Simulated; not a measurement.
# Band structure of 1T-CdBr₂ bilayer in an electric field

1T-CdBr₂ bilayer, a = 3.996 Å in the plane. Computed with PBE (a plane-wave cutoff of 420 eV and 12 × 12 × 1 k-points). The field stands at right angles to the layer. Each panel has its zero at its own valence-band top.

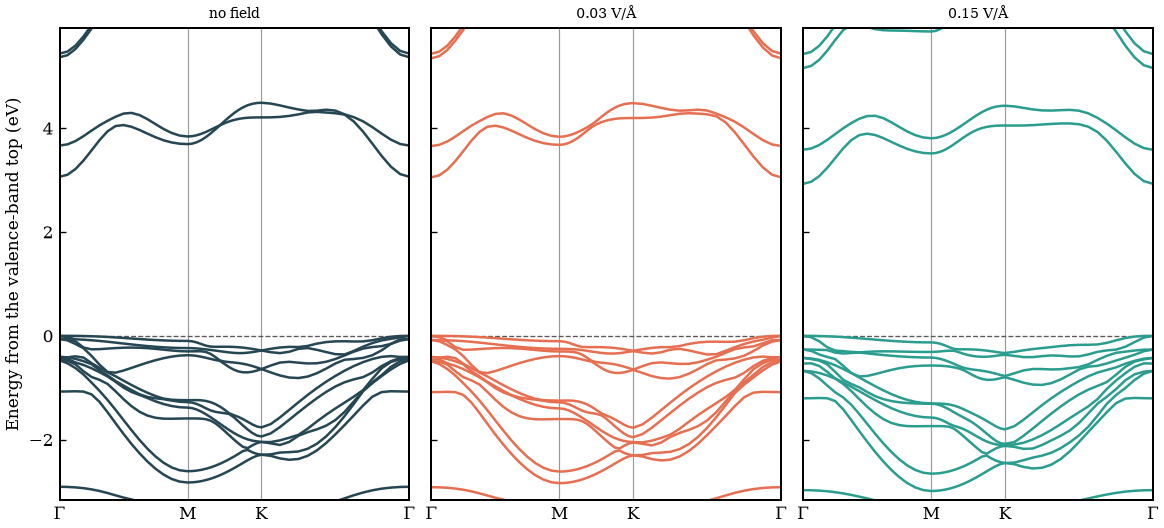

| field | gap on the path (eV) | smallest vertical gap (eV) | valence top | conduction bottom |
| --- | --- | --- | --- | --- |
| no field | 3.06 | 3.06 | Γ | Γ |
| 0.03 V/Å | 3.05 | 3.05 | Γ | Γ |
| 0.15 V/Å | 2.93 | 2.93 | Γ | Γ |

The gap on this path is largest with no field, 3.06 eV, and smallest with 0.15 V/Å, 2.93 eV. Gaps from PBE tend to fall short of measured ones, often by a third or more. The run leaves out spin–orbit coupling, which splits some of these bands by up to a few tenths of an eV.

Measured cost of the runs behind these results (PBE-D3(BJ), CdBr2, 6 atoms, k-mesh 12×12×1, cutoff 420 eV), all on 4 threads of Intel Xeon Platinum 8488C (Sapphire Rapids), shared host:

| run | runs | wall time |
| --- | --- | --- |
| SCF, bands and DOS | 1 | 19 s |
| SCF and bands | 2 | 11 to 12 s each |
